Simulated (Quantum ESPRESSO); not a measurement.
# HfPbS3 (invented, perovskite type): band edges, effective masses and transport, part 4 of 7

Wanted: the gap, valleys, effective masses and constant-relaxation-time transport of HfPbS3 (invented, perovskite type).

Quantum ESPRESSO 7.5; DFT PBE, scalar-relativistic, plane waves, SG15 norm-conserving pseudopotentials.

So far, gap on the ground-state mesh (eV): step 2 (a first look on a coarse mesh) 0.694; step 3 (relaxation) 0.711. The relaxed cell has a = 4.970 Å (conventional setting).

### 5. Bands over the whole zone

A mesh of 10×10×10 points at fixed density shows where the extrema lie and feeds the interpolation.

Contents of nscf.in:

```
&control
  verbosity = 'high'
   calculation = 'nscf'
   prefix = 'x'
   outdir = './tmp'
   pseudo_dir = './pseudo'
/
&system
  nbnd = 40
   ibrav = 0
   nat = 5
   ntyp = 3
   ecutwfc = 60.0
   occupations = 'fixed'
/
&electrons
  diago_full_acc = .true.
  diago_thr_init = 1.0d-9
   conv_thr = 1.0d-12
   mixing_beta = 0.7
   electron_maxstep = 100
/
ATOMIC_SPECIES
 Pb    207.2000  Pb.upf
 Hf    178.4900  Hf.upf
 S      32.0600  S.upf
CELL_PARAMETERS angstrom
     4.970055794    0.000000000    0.000000000
     0.000000000    4.970055794    0.000000000
     0.000000000    0.000000000    4.970055794
ATOMIC_POSITIONS crystal
 Pb     0.000000000   0.000000000   0.000000000
 Hf     0.500000000   0.500000000   0.500000000
 S      0.500000000   0.500000000   0.000000000
 S      0.500000000   0.000000000   0.500000000
 S      0.000000000   0.500000000   0.500000000
K_POINTS automatic
 10 10 10 0 0 0
```

The run is started by

```console
$ OMP_NUM_THREADS=1 mpirun -n 4 pw.x -nk 4 -in nscf.in > nscf.out
```

The log of the run:

```text
[banner, memory and clock lines left out]
Program PWSCF v.7.5

     Atomic positions and unit cell read from directory:
     ./tmp/x.save/

     Message from routine setup:
     using ibrav=0 with symmetry is DISCOURAGED, use correct ibrav instead

     G-vector sticks info

     bravais-lattice index     =            0
     lattice parameter (alat)  =       9.3920  a.u.
     unit-cell volume          =     828.4769 (a.u.)^3
     number of atoms/cell      =            5
     number of atomic types    =            3
     number of electrons       =        58.00
     number of Kohn-Sham states=           40
     kinetic-energy cutoff     =      60.0000  Ry
     charge density cutoff     =     240.0000  Ry
     Exchange-correlation= PBE
                           (   1   4   3   4   0   0   0)

     celldm(1)=   9.392044  celldm(2)=   0.000000  celldm(3)=   0.000000
     celldm(4)=   0.000000  celldm(5)=   0.000000  celldm(6)=   0.000000

     crystal axes: (cart. coord. in units of alat)
               a(1) = (   1.000000   0.000000   0.000000 )
               a(2) = (   0.000000   1.000000   0.000000 )
               a(3) = (   0.000000   0.000000   1.000000 )

     reciprocal axes: (cart. coord. in units 2 pi/alat)
               b(1) = (  1.000000  0.000000  0.000000 )
               b(2) = (  0.000000  1.000000  0.000000 )
               b(3) = (  0.000000  0.000000  1.000000 )

     PseudoPot. # 1 for Pb read from file:
     ./pseudo/Pb.upf
     Pseudo is Norm-conserving, Zval = 14.0
     Using radial grid of  602 points,  8 beta functions with:
                l(1) =   0
                l(2) =   0
                l(3) =   1
                l(4) =   1
                l(5) =   2
                l(6) =   2
                l(7) =   3
                l(8) =   3

     PseudoPot. # 2 for Hf read from file:
     ./pseudo/Hf.upf
     Pseudo is Norm-conserving, Zval = 26.0
     Using radial grid of  602 points,  8 beta functions with:
                l(1) =   0
                l(2) =   0
                l(3) =   1
                l(4) =   1
                l(5) =   2
                l(6) =   2
                l(7) =   3
                l(8) =   3

     PseudoPot. # 3 for S  read from file:
     ./pseudo/S.upf
     Pseudo is Norm-conserving, Zval =  6.0
     Using radial grid of  602 points,  4 beta functions with:
                l(1) =   0
                l(2) =   0
                l(3) =   1
                l(4) =   1

     atomic species   valence    mass     pseudopotential
     Pb               14.00   207.20000     Pb( 1.00)
     Hf               26.00   178.49000     Hf( 1.00)
     S                 6.00    32.06000     S ( 1.00)

     48 Sym. Ops., with inversion, found

   Cartesian axes

     site n.     atom                  positions (alat units)
         1        Pb     tau(   1) = (   0.0000000   0.0000000   0.0000000  )
         2        Hf     tau(   2) = (   0.5000000   0.5000000   0.5000000  )
         3        S      tau(   3) = (   0.5000000   0.5000000   0.0000000  )
         4        S      tau(   4) = (   0.5000000   0.0000000   0.5000000  )
         5        S      tau(   5) = (   0.0000000   0.5000000   0.5000000  )

   Crystallographic axes

     site n.     atom                  positions (cryst. coord.)
         1        Pb     tau(   1) = (  0.0000000  0.0000000  0.0000000  )
         2        Hf     tau(   2) = (  0.5000000  0.5000000  0.5000000  )
         3        S      tau(   3) = (  0.5000000  0.5000000  0.0000000  )
         4        S      tau(   4) = (  0.5000000  0.0000000  0.5000000  )
         5        S      tau(   5) = (  0.0000000  0.5000000  0.5000000  )

     number of k points=    56
                       cart. coord. in units 2pi/alat
        k(    1) = (   0.0000000   0.0000000   0.0000000), wk =   0.0020000
        k(    2) = (   0.0000000   0.0000000   0.1000000), wk =   0.0120000
        k(    3) = (   0.0000000   0.0000000   0.2000000), wk =   0.0120000
        k(    4) = (   0.0000000   0.0000000   0.3000000), wk =   0.0120000
        k(    5) = (   0.0000000   0.0000000   0.4000000), wk =   0.0120000
        k(    6) = (   0.0000000   0.0000000  -0.5000000), wk =   0.0060000
        [...]

                       cryst. coord.
        k(    1) = (   0.0000000   0.0000000   0.0000000), wk =   0.0020000
        k(    2) = (   0.0000000   0.0000000   0.1000000), wk =   0.0120000
        k(    3) = (   0.0000000   0.0000000   0.2000000), wk =   0.0120000
        k(    4) = (   0.0000000   0.0000000   0.3000000), wk =   0.0120000
        k(    5) = (   0.0000000   0.0000000   0.4000000), wk =   0.0120000
        k(    6) = (   0.0000000   0.0000000  -0.5000000), wk =   0.0060000
        [...]

     Dense  grid:    52035 G-vectors     FFT dimensions: (  48,  48,  48)

     Dynamical RAM for                 wfc:       3.97 MB

     Dynamical RAM for     wfc (w. buffer):       3.97 MB

     Dynamical RAM for           str. fact:       2.38 MB

     Dynamical RAM for           local pot:       0.00 MB

     Dynamical RAM for          nlocal pot:       8.73 MB

     Dynamical RAM for                qrad:       8.96 MB

     Dynamical RAM for          rho,v,vnew:       4.91 MB

     Dynamical RAM for           G-vectors:       3.37 MB

     Dynamical RAM for          h,s,v(r/c):       0.29 MB

     Dynamical RAM for          <psi|beta>:       0.05 MB

     Dynamical RAM for                 psi:       7.94 MB

     Dynamical RAM for                hpsi:       7.94 MB

     Dynamical RAM for      wfcinit/wfcrot:       7.97 MB

     The potential is recalculated from file :
     ./tmp/x.save/charge-density

     Starting wfcs are random

     Band Structure Calculation
     Davidson diagonalization with overlap

     Computing kpt #:     1  of    14 on this pool

     Computing kpt #:     2  of    14 on this pool

     Computing kpt #:     3  of    14 on this pool

     Computing kpt #:     4  of    14 on this pool

     Computing kpt #:     5  of    14 on this pool

     Computing kpt #:     6  of    14 on this pool

     Computing kpt #:     7  of    14 on this pool

     Computing kpt #:     8  of    14 on this pool

     Computing kpt #:     9  of    14 on this pool

     Computing kpt #:    10  of    14 on this pool

     Computing kpt #:    11  of    14 on this pool

     Computing kpt #:    12  of    14 on this pool

     Computing kpt #:    13  of    14 on this pool

     Computing kpt #:    14  of    14 on this pool

     ethr =  1.00E-09,  avg # of iterations = 58.0

     End of band structure calculation

          k = 0.0000 0.0000 0.0000 (  6619 PWs)   bands (ev):

   -52.5936 -21.2507 -21.2507 -21.2507  -7.9548  -7.9548  -7.9430  -7.9430
    -7.9430  -3.4076  -2.4951  -2.4474  -2.4474  -2.4474  -2.4289  -2.4289
    -2.4289  -1.9778  -1.9778   1.8725   6.0484   6.0484   6.0484   8.5379
     8.5379   8.5379   8.9260   8.9260   8.9260  10.5591  10.5591  10.5591
    13.0680  13.0680  13.0680  13.1482  13.1482  14.5957  15.1723  15.1723

          k = 0.0000 0.0000 0.1000 (  6523 PWs)   bands (ev):

   -52.5934 -21.2518 -21.2507 -21.2507  -7.9546  -7.9541  -7.9432  -7.9432
    -7.9430  -3.3688  -2.4951  -2.4474  -2.4473  -2.4473  -2.4386  -2.4288
    -2.4288  -1.9765  -1.9619   1.8305   6.0584   6.0803   6.0803   8.3898
     8.3898   8.4945   8.6550   8.8688   8.8688  10.5660  10.8562  10.8562
    12.6694  12.9515  12.9515  13.1557  13.5008  14.8390  15.3299  15.4116

          k = 0.0000 0.0000 0.2000 (  6523 PWs)   bands (ev):

   -52.5933 -21.2546 -21.2506 -21.2506  -7.9542  -7.9525  -7.9438  -7.9438
    -7.9429  -3.2608  -2.4951  -2.4640  -2.4474  -2.4470  -2.4470  -2.4287
    -2.4287  -1.9731  -1.9265   1.7323   5.9952   6.1751   6.1751   7.9982
     7.9982   8.2200   8.3860   8.8696   8.8696  10.5841  11.4980  11.4980
    11.9869  12.6704  12.6704  13.1716  13.8422  15.5469  15.7766  16.1627

          k = 0.0000 0.0000 0.3000 (  6515 PWs)   bands (ev):

   -52.5933 -21.2581 -21.2506 -21.2506  -7.9537  -7.9504  -7.9446  -7.9446
    -7.9429  -3.1091  -2.5001  -2.4952  -2.4475  -2.4467  -2.4467  -2.4285
    -2.4285  -1.9689  -1.8961   1.6357   5.7188   6.3316   6.3316   7.5618
     7.5618   8.0944   8.2607   8.9232   8.9232  10.6069  11.2742  12.1473
    12.1473  12.4236  12.4236  13.1870  13.9753  16.3385  16.4340  17.5504

     [... levels at further points cut ...]
          k =-0.5000-0.5000-0.5000 (  6488 PWs)   bands (ev):

   -52.5931 -21.2614 -21.2614 -21.2614  -7.9503  -7.9503  -7.9503  -7.9435
    -7.9435  -2.5477  -2.5477  -2.5477  -2.4957  -2.4454  -2.4454  -2.4454
    -1.6807  -1.6807  -1.6807   1.5863   3.9144   5.1870   5.1870   5.1870
     5.8716   5.8716   9.7461   9.7461   9.7461  12.2426  12.2426  12.2426
    14.8444  14.8444  14.8444  15.8795  15.8795  15.8795  17.9484  18.7291

     highest occupied, lowest unoccupied level (ev):     9.7461   10.4574

     XML data file, pseudopotentials, collected wavefunctions
```

Elapsed: 64 s, on 4 MPI ranks of Intel Xeon Platinum 8259CL at 2.50GHz (Skylake/Cascade Lake), shared host; peak memory 0.09 GiB.

Numbers from this step:

| Quantity | Value |
| --- | --- |
| gap on the band mesh | 0.7113 eV |

### 6. Bands along a path

Eigenvalues along a path through the zone show the dispersion between the points of the mesh.

A path through the symmetry points, for the eye.

bands.in, as its differences from nscf.in of step 5:

```diff
@@ -2,3 +2,3 @@
   verbosity = 'high'
-   calculation = 'nscf'
+   calculation = 'bands'
    prefix = 'x'
@@ -36,3 +36,12 @@
  S      0.000000000   0.500000000   0.500000000
-K_POINTS automatic
- 10 10 10 0 0 0
+K_POINTS crystal
+ 50
+   0.000000000  0.000000000  0.000000000 1
+   0.000000000  0.062500000  0.000000000 1
+   0.000000000  0.125000000  0.000000000 1
+   0.000000000  0.187500000  0.000000000 1
+   0.000000000  0.250000000  0.000000000 1
+   0.000000000  0.312500000  0.000000000 1
+   0.000000000  0.375000000  0.000000000 1
+   0.000000000  0.437500000  0.000000000 1
+      [... 42 more points cut here ...]
```

The run is started by

```console
$ OMP_NUM_THREADS=1 mpirun -n 4 pw.x -nk 4 -in bands.in > bands.out
```

The log of the run:

```text
[banner, memory and clock lines left out]
Program PWSCF v.7.5

     Atomic positions and unit cell read from directory:
     ./tmp/x.save/

     Message from routine setup:
     using ibrav=0 with symmetry is DISCOURAGED, use correct ibrav instead

     G-vector sticks info

     bravais-lattice index     =            0
     lattice parameter (alat)  =       9.3920  a.u.
     unit-cell volume          =     828.4769 (a.u.)^3
     number of atoms/cell      =            5
     number of atomic types    =            3
     number of electrons       =        58.00
     number of Kohn-Sham states=           40
     kinetic-energy cutoff     =      60.0000  Ry
     charge density cutoff     =     240.0000  Ry
     Exchange-correlation= PBE
                           (   1   4   3   4   0   0   0)

     celldm(1)=   9.392044  celldm(2)=   0.000000  celldm(3)=   0.000000
     celldm(4)=   0.000000  celldm(5)=   0.000000  celldm(6)=   0.000000

     crystal axes: (cart. coord. in units of alat)
               a(1) = (   1.000000   0.000000   0.000000 )
               a(2) = (   0.000000   1.000000   0.000000 )
               a(3) = (   0.000000   0.000000   1.000000 )

     reciprocal axes: (cart. coord. in units 2 pi/alat)
               b(1) = (  1.000000  0.000000  0.000000 )
               b(2) = (  0.000000  1.000000  0.000000 )
               b(3) = (  0.000000  0.000000  1.000000 )

     PseudoPot. # 1 for Pb read from file:
     ./pseudo/Pb.upf
     Pseudo is Norm-conserving, Zval = 14.0
     Using radial grid of  602 points,  8 beta functions with:
                l(1) =   0
                l(2) =   0
                l(3) =   1
                l(4) =   1
                l(5) =   2
                l(6) =   2
                l(7) =   3
                l(8) =   3

     PseudoPot. # 2 for Hf read from file:
     ./pseudo/Hf.upf
     Pseudo is Norm-conserving, Zval = 26.0
     Using radial grid of  602 points,  8 beta functions with:
                l(1) =   0
                l(2) =   0
                l(3) =   1
                l(4) =   1
                l(5) =   2
                l(6) =   2
                l(7) =   3
                l(8) =   3

     PseudoPot. # 3 for S  read from file:
     ./pseudo/S.upf
     Pseudo is Norm-conserving, Zval =  6.0
     Using radial grid of  602 points,  4 beta functions with:
                l(1) =   0
                l(2) =   0
                l(3) =   1
                l(4) =   1

     atomic species   valence    mass     pseudopotential
     Pb               14.00   207.20000     Pb( 1.00)
     Hf               26.00   178.49000     Hf( 1.00)
     S                 6.00    32.06000     S ( 1.00)

     48 Sym. Ops., with inversion, found

   Cartesian axes

     site n.     atom                  positions (alat units)
         1        Pb     tau(   1) = (   0.0000000   0.0000000   0.0000000  )
         2        Hf     tau(   2) = (   0.5000000   0.5000000   0.5000000  )
         3        S      tau(   3) = (   0.5000000   0.5000000   0.0000000  )
         4        S      tau(   4) = (   0.5000000   0.0000000   0.5000000  )
         5        S      tau(   5) = (   0.0000000   0.5000000   0.5000000  )

   Crystallographic axes

     site n.     atom                  positions (cryst. coord.)
         1        Pb     tau(   1) = (  0.0000000  0.0000000  0.0000000  )
         2        Hf     tau(   2) = (  0.5000000  0.5000000  0.5000000  )
         3        S      tau(   3) = (  0.5000000  0.5000000  0.0000000  )
         4        S      tau(   4) = (  0.5000000  0.0000000  0.5000000  )
         5        S      tau(   5) = (  0.0000000  0.5000000  0.5000000  )

     number of k points=    50
                       cart. coord. in units 2pi/alat
        k(    1) = (   0.0000000   0.0000000   0.0000000), wk =   0.0400000
        k(    2) = (   0.0000000   0.0625000   0.0000000), wk =   0.0400000
        k(    3) = (   0.0000000   0.1250000   0.0000000), wk =   0.0400000
        k(    4) = (   0.0000000   0.1875000   0.0000000), wk =   0.0400000
        k(    5) = (   0.0000000   0.2500000   0.0000000), wk =   0.0400000
        k(    6) = (   0.0000000   0.3125000   0.0000000), wk =   0.0400000
        [...]

                       cryst. coord.
        k(    1) = (   0.0000000   0.0000000   0.0000000), wk =   0.0400000
        k(    2) = (   0.0000000   0.0625000   0.0000000), wk =   0.0400000
        k(    3) = (   0.0000000   0.1250000   0.0000000), wk =   0.0400000
        k(    4) = (   0.0000000   0.1875000   0.0000000), wk =   0.0400000
        k(    5) = (   0.0000000   0.2500000   0.0000000), wk =   0.0400000
        k(    6) = (   0.0000000   0.3125000   0.0000000), wk =   0.0400000
        [...]

     Dense  grid:    52035 G-vectors     FFT dimensions: (  48,  48,  48)

     Dynamical RAM for                 wfc:       3.97 MB

     Dynamical RAM for     wfc (w. buffer):       3.97 MB

     Dynamical RAM for           str. fact:       2.38 MB

     Dynamical RAM for           local pot:       0.00 MB

     Dynamical RAM for          nlocal pot:       8.73 MB

     Dynamical RAM for                qrad:       8.96 MB

     Dynamical RAM for          rho,v,vnew:       4.91 MB

     Dynamical RAM for           G-vectors:       3.37 MB

     Dynamical RAM for          h,s,v(r/c):       0.29 MB

     Dynamical RAM for          <psi|beta>:       0.05 MB

     Dynamical RAM for                 psi:       7.94 MB

     Dynamical RAM for                hpsi:       7.94 MB

     Dynamical RAM for      wfcinit/wfcrot:       7.97 MB

     The potential is recalculated from file :
     ./tmp/x.save/charge-density

     Starting wfcs are random

     Band Structure Calculation
     Davidson diagonalization with overlap

     Computing kpt #:     1  of    13 on this pool

     Computing kpt #:     2  of    13 on this pool

     Computing kpt #:     3  of    13 on this pool

     Computing kpt #:     4  of    13 on this pool

     Computing kpt #:     5  of    13 on this pool

     Computing kpt #:     6  of    13 on this pool

     Computing kpt #:     7  of    13 on this pool

     Computing kpt #:     8  of    13 on this pool

     Computing kpt #:     9  of    13 on this pool

     Computing kpt #:    10  of    13 on this pool

     Computing kpt #:    11  of    13 on this pool

     Computing kpt #:    12  of    13 on this pool

     Computing kpt #:    13  of    13 on this pool

     ethr =  1.00E-09,  avg # of iterations = 59.5

     End of band structure calculation

          k = 0.0000 0.0000 0.0000 (  6619 PWs)   bands (ev):

   -52.5936 -21.2507 -21.2507 -21.2507  -7.9548  -7.9548  -7.9430  -7.9430
    -7.9430  -3.4076  -2.4951  -2.4474  -2.4474  -2.4474  -2.4289  -2.4289
    -2.4289  -1.9778  -1.9778   1.8725   6.0484   6.0484   6.0484   8.5379
     8.5379   8.5379   8.9260   8.9260   8.9260  10.5591  10.5591  10.5591
    13.0680  13.0680  13.0680  13.1482  13.1482  14.5957  15.1723  15.1723

          k = 0.0000 0.0625 0.0000 (  6527 PWs)   bands (ev):

   -52.5934 -21.2512 -21.2507 -21.2507  -7.9547  -7.9545  -7.9431  -7.9431
    -7.9430  -3.3922  -2.4951  -2.4474  -2.4473  -2.4473  -2.4328  -2.4289
    -2.4289  -1.9772  -1.9713   1.8555   6.0543   6.0609   6.0609   8.4820
     8.4820   8.5205   8.8093   8.8935   8.8935  10.5619  10.6839  10.6839
    12.8695  13.0209  13.0209  13.1513  13.3354  14.6888  15.2345  15.2680

          k = 0.0000 0.1250 0.0000 (  6523 PWs)   bands (ev):

   -52.5934 -21.2524 -21.2507 -21.2507  -7.9545  -7.9538  -7.9434  -7.9434
    -7.9430  -3.3476  -2.4951  -2.4474  -2.4472  -2.4472  -2.4437  -2.4288
    -2.4288  -1.9758  -1.9540   1.8091   6.0567   6.0981   6.0981   8.3064
     8.3064   8.4718   8.5371   8.8602   8.8602  10.5697  10.9982  10.9982
    12.5133  12.8915  12.8915  13.1593  13.6087  14.9820  15.4165  15.5428

          k = 0.0000 0.1875 0.0000 (  6523 PWs)   bands (ev):

   -52.5933 -21.2542 -21.2507 -21.2507  -7.9543  -7.9527  -7.9438  -7.9438
    -7.9429  -3.2774  -2.4951  -2.4602  -2.4474  -2.4471  -2.4471  -2.4287
    -2.4287  -1.9736  -1.9312   1.7457   6.0136   6.1599   6.1599   8.0528
     8.0528   8.2630   8.4015   8.8653   8.8653  10.5814  11.4100  11.4100
    12.0778  12.7097  12.7097  13.1695  13.8137  15.4474  15.7070  16.0311

     [... levels at further points cut ...]
          k = 0.5000 0.5000 0.0000 (  6496 PWs)   bands (ev):

   -52.5932 -21.2617 -21.2617 -21.2502  -7.9514  -7.9499  -7.9453  -7.9453
    -7.9438  -2.5558  -2.5558  -2.4954  -2.4466  -2.4466  -2.4453  -2.4278
    -2.4111  -1.7516  -1.7516   1.2507   4.6145   5.8536   6.5429   7.1386
     7.1386   7.1960   7.1960   7.5045   9.7418  10.7263  12.3964  12.3964
    13.1529  13.1529  13.5181  13.9464  17.1570  17.1570  17.8149  18.9356

     XML data file, pseudopotentials, collected wavefunctions
```

Elapsed: 59 s, on 4 MPI ranks; peak memory 0.09 GiB; 3.9 min of CPU time.

Electronic bands along the path, in eV, zero at the Fermi or highest occupied level of the dense run; v1 is the highest filled band, c1 the lowest empty one:

```
    point     v4     v3     v2     v1    c1    c2    c3    c4
        Γ  -1.21  -0.82  -0.82  -0.82  0.81  0.81  0.81  3.32
        X  -1.62  -1.39  -0.74  -0.74  0.71  0.89  2.22  2.22
        M  -2.55  -2.55  -2.24   0.00  0.98  2.65  2.65  3.41
        Γ  -1.21  -0.82  -0.82  -0.82  0.81  0.81  0.81  3.32
        R  -3.87   0.00   0.00   0.00  2.50  2.50  2.50  5.10
        X  -1.62  -1.39  -0.74  -0.74  0.71  0.89  2.22  2.22
jump to R  -3.87   0.00   0.00   0.00  2.50  2.50  2.50  5.10
        M  -2.55  -2.55  -2.24   0.00  0.98  2.65  2.65  3.41
```

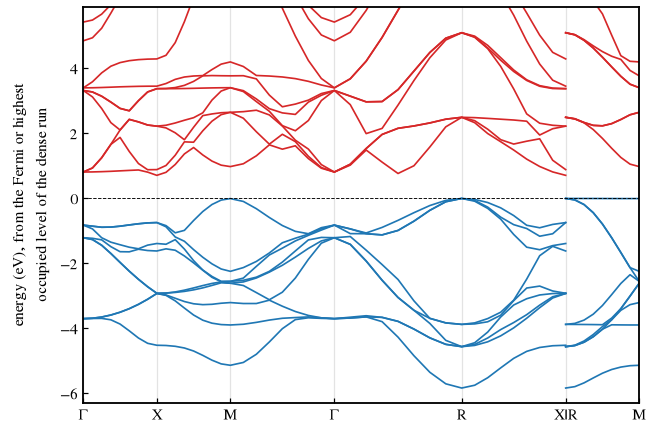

Electronic bands along the path; lines of filled and empty bands in two colours.

The path shows an indirect gap of 0.71 eV (valence top at R, conduction bottom at X). The least direct gap is 0.98 eV.

[end of part 4 of 7]

[Launcher and loader lines and one remark on files are left out of these logs.]

[Logs are printed without paths, hosts, clocks, repeated set-up lines and the standing remarks that a program may print on its own settings, such as how far it seeks lower states.]

[Hosts, paths, dates, database ids (printed as entryN), source tags and the programs' standing remarks are cut or masked in the printed files.]
